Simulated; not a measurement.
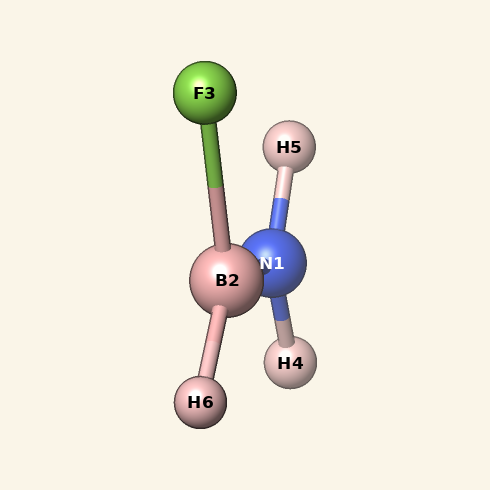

(Drawn from a calculation with the program.)

N1 lies behind B2. The molecule seen a little off the B2–N1 bond, B2 in front. Atoms fade into the background with distance from the viewer. Geometry: relaxed with PBE0-D4/def2-TZVP with one coordinate held away from its value at the minimum.

> What is the torsion angle F3–B2–N1–H4? The sign is positive where the front bond must turn clockwise to cover the back bond.

180°, antiperiplanar (anti).

The run behind this (6 atoms in its input) needed 18 s (wall time) on 2 threads (processor not recorded). The program was a development build.
